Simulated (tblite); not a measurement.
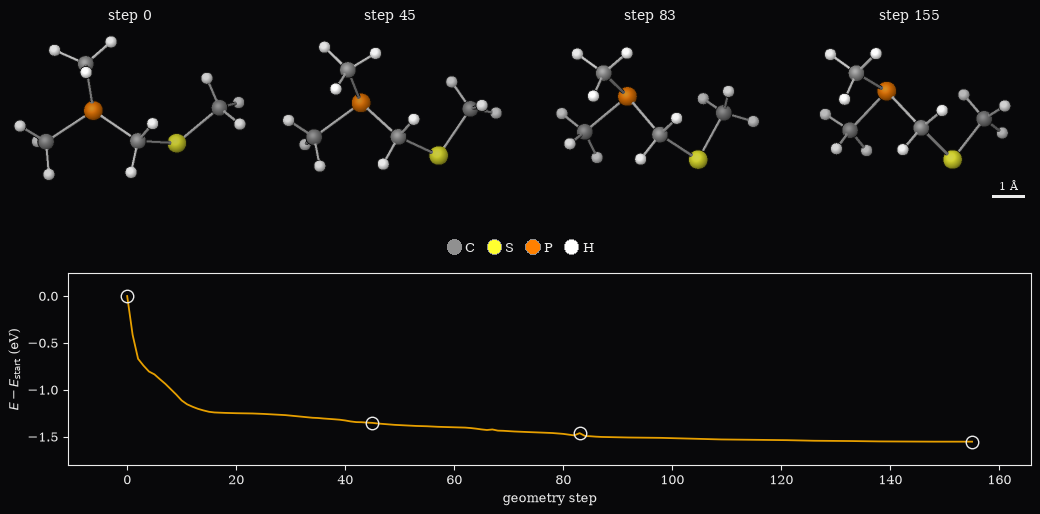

Frames of a relaxation of C₄H₁₁PS, marked on the history of the run. The picture is a ball-and-stick view, seen at a tilt.

Theory: tblite 0.8.0, GFN2-xTB geometry optimisation, gas phase. 

Describe the path.

Over 155 geometry steps the energy falls by 1.552 eV. The atom that moves furthest after the best rigid fit is an H atom (1.67 Å). By element the largest moves are H 1.67 Å, C 0.91 Å, S 0.80 Å, P 0.76 Å. Among the contacts that change: C–P 1.827 → 1.869 Å, C–H 1.124 → 1.087 Å, C–H 1.098 → 1.087 Å, C–S 1.808 → 1.818 Å. Among the angles between lasting bonds that change: C–P–C 114.1° → 97.4°, C–P–C 114.8° → 99.0°, C–P–C 111.4° → 96.5°. Among other motions, groups turn about C–S by about 40°. From step 0 to 45: an H atom moves most (0.91 Å), energy −1.352 eV. From step 45 to 83: an H atom moves most (1.36 Å), energy −0.110 eV. From step 83 to 155: an H atom moves most (0.70 Å), energy −0.091 eV.

Cost: the GFN2-xTB geometry optimisation behind this (17 atoms in its input) took 0.81 s of wall time on one thread of Arm Neoverse V2, with a peak memory of 0.18 GiB. The host was shared, so the time is rough.
